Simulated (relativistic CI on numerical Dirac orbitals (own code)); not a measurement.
Mn³⁺: relativistic CI calculation

- system: Mn³⁺.
- method: charge-transfer multiplet model of a cubic metal-ligand cluster with up to 2 ligand holes, Slater and spin-orbit integrals from Dirac-Coulomb-Breit ions, Slater integrals scaled by 0.7 (relativistic CI on numerical Dirac orbitals, in-house)

**The input**
```
cluster ion=Mn3+ d4 ligand_holes=2 slater_scale=0.7
Delta=4.2 Udd=7 Upd=8.1 tenDq=1.2 tenDqL=0.7 Veg=1.85 Vt2g=-0.84 red=0.9
spectrum xps 3s T=20 lorentz=1.4 gauss=0.8
```

The run was one of a batch that the task file lists, launched with:
```bash
python <driver script> task.json out
```

The program writes its results to a structured record and prints no log; tables and figures of this report are taken from that record.

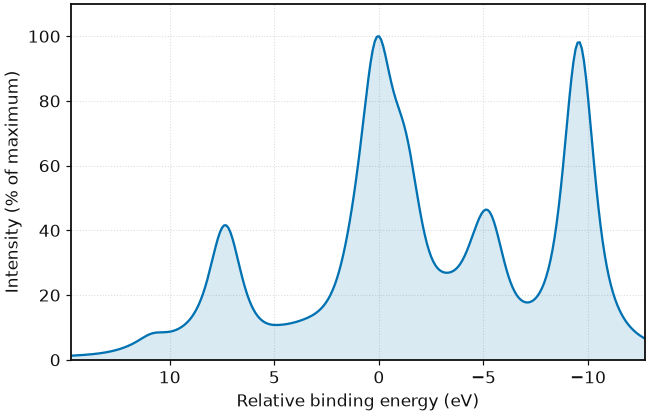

Fig. 1: 3s photoemission of nominal Mn³⁺ (d⁴) with U_dd = 7, U_pd = 8.1, 10Dq = 1.2 (ligand 0.7), V(eg) = 1.85, V(t2g) = −0.84 eV, final-state hopping scaled by 0.9. Charge-transfer multiplet model of a cubic metal–ligand cluster, up to 2 ligand holes (L), atomic integrals computed for Dirac–Coulomb–Breit ions and scaled by 0.7, 20 K, Voigt broadening (Lorentzian 1.4 eV, Gaussian 0.8 eV). Energies are counted from the highest peak in the lower part of the range. Δ = 4.2 eV, below U_dd, on the charge-transfer side of the Zaanen–Sawatzky–Allen scheme. The ground state is 69 % d⁴, 30 % d⁵L and 2 % d⁶L², with 4.33 d electrons and S = 2.00. The main maxima lie at −9.6 eV (98), −5.1 eV (46), 0.0 eV (100) and 7.3 eV (42), heights in % of the largest.

**Results in brief**

- outcome: converged
- hardware: 1 CPU thread, shared host
- CPU time: 4.4 s

**Notes**

To bear in mind: exchange splitting of an s hole is too large without intra-shell correlation.
